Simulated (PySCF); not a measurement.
TaO (doublet)

```yaml
atoms:
  - { symbol: Ta, position_ang: [0.0000, 0.0000, -0.1366] }
  - { symbol: O, position_ang: [0.0000, 0.0000, 1.5454] }
```

Core potentials replace the inner electrons of Ta.

All numbers below come from PBE0/def2-TZVPP, non-relativistic Hamiltonian with scalar-relativistic core potentials where named, at a bond length of 1.682 Å in PySCF 2.14.0.

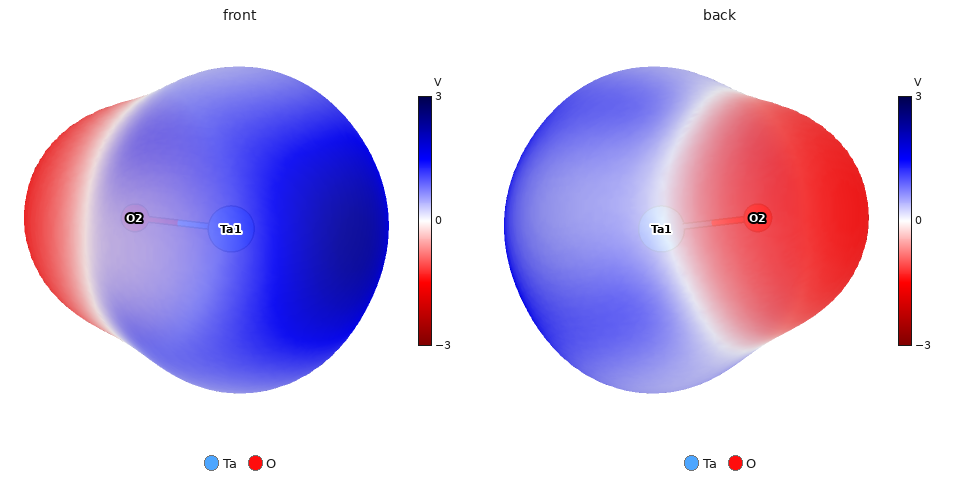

Figure 1. The electrostatic potential painted on the density surface at 0.002 e/bohr³, seen from the front and from behind; the colour scale runs from red (negative) to blue (positive).

### Which sites attract a positive test charge, and which a negative one?

A positive charge is drawn to the negative regions and a negative charge to the positive ones. The most negative region (about −1.4 V, or −32 kcal/mol for a unit charge) lies over O2, the most positive (about +2.3 V, or +53 kcal/mol for a unit charge) over Ta1. O2 is a likely acceptor of a hydrogen bond.

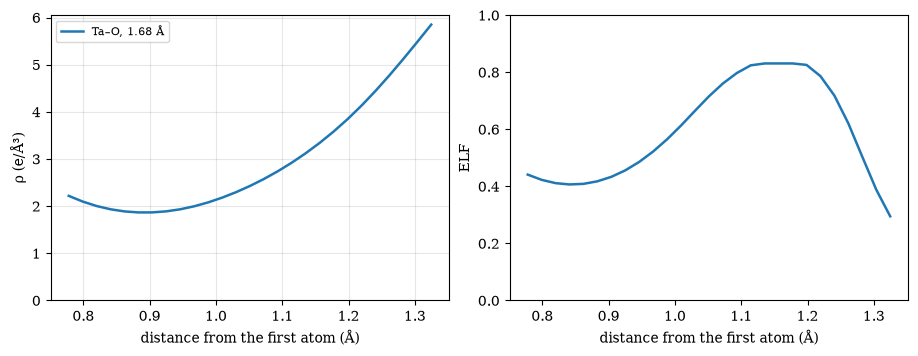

Figure 2. Electron density and electron localisation function along straight lines between neighbouring atoms. The curves leave out the atomic cores.

### What can be read from the curves?

Ta–O (1.68 Å): the density is about 1.9 e/Å³ at the midpoint; the ELF peaks at about 0.85 in the valence shell of O, 0.5 Å from its nucleus, and is about 0.40 at the midpoint.
